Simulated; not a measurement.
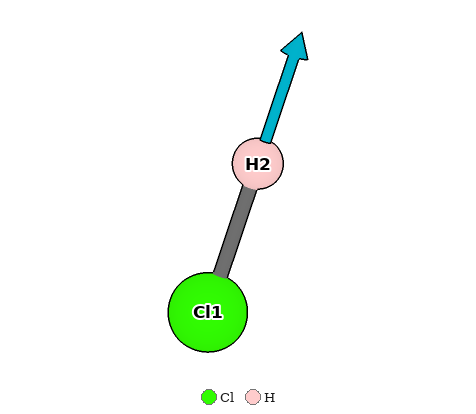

The arrows show one normal mode. Harmonic vibrations computed with RKS PBE0-D4/def2-TZVP at a stationary point of the same level.

### Describe the motion.

Mostly Cl–H stretching.

### Estimate its harmonic wavenumber.

2997 cm⁻¹; it is mode 1 of 1 counted from the lowest.

Time and hardware: the PBE0-D4/def2-TZVP vibrational analysis behind this (2 atoms in its input) took 2.5 s of wall time on 4 threads of AMD EPYC 7R43. The host was shared, so the time is rough. The program was a development build.
